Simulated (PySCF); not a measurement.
Input

```
mol = gto.M(atom='''
La     0.00000     0.00000    -0.95550
C      1.22598     0.70589     1.95567
C      0.00000     1.41203     1.94545
C     -1.22598     0.70589     1.95567
C     -1.22598    -0.70589     1.95567
C     -0.00000    -1.41203     1.94545
C      1.22598    -0.70589     1.95567
H      2.17989     1.25645     1.98217
H      0.00000     2.51402     1.97488
H     -2.17989     1.25645     1.98217
H     -2.17989    -1.25645     1.98217
H     -0.00000    -2.51402     1.97488
H      2.17989    -1.25645     1.98217
C      1.97868     0.00000    -2.37320
H      1.96024     0.88952    -3.05201
H      2.97495    -0.00000    -1.87344
H      1.96024    -0.88952    -3.05201
C     -1.97868     0.00000    -2.37320
H     -1.96024    -0.88952    -3.05201
H     -2.97495     0.00000    -1.87344
H     -1.96024     0.88952    -3.05201''',
    basis={'La': 'lcecp-1-SVP', 'C': 'def2-SVP', 'H': 'def2-SVP'},
    ecp={'La': 'lcecp-1-SVP'},
    charge=1, spin=0)
mf = dft.RKS(mol, xc='B88,P86')
mf.grids.atom_grid = (75, 302)  # f atoms: at least (60, 302), unpruned
mf = mf.density_fit()  # La AutoAux, C def2-universal-JKFIT, H def2-universal-JKFIT
mf.conv_tol = 1e-09; mf.max_cycle = 55
mf.kernel(dm0)
```

Run with:

```sh
OMP_NUM_THREADS=4 python run.py
```

Core potentials replace the inner electrons of La.

Computed with RKS BP86, La lcecp-1-SVP with ECP46, C def2-SVP, H def2-SVP; non-relativistic Hamiltonian with scalar-relativistic core potentials where named; density fitting in PySCF 2.14.0.

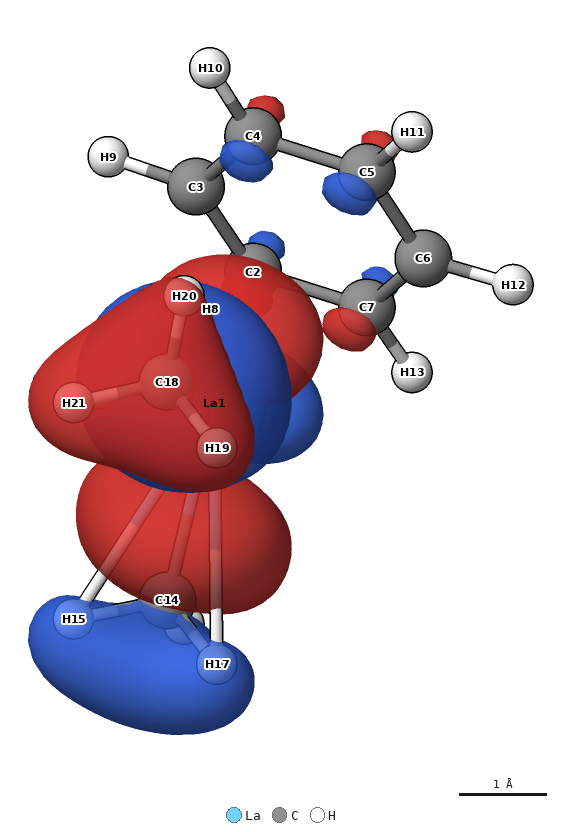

C2H6La···C6H6 (charge +1). One frontier orbital at ±0.08 Å⁻³ᐟ² (blue and red are the two phases), seen at an oblique angle.

Which orbital is it: HOMO or LUMO?

Answer. The HOMO, at −8.99 eV. It lies mainly on La1 (about 25 %), C18 (about 25 %) and C14 (about 25 %).

Timing: the PySCF run behind this (21 atoms in its input) needed 13 s of wall time on 4 threads of Arm Neoverse V2. The host was shared with other jobs, which can slow a run.
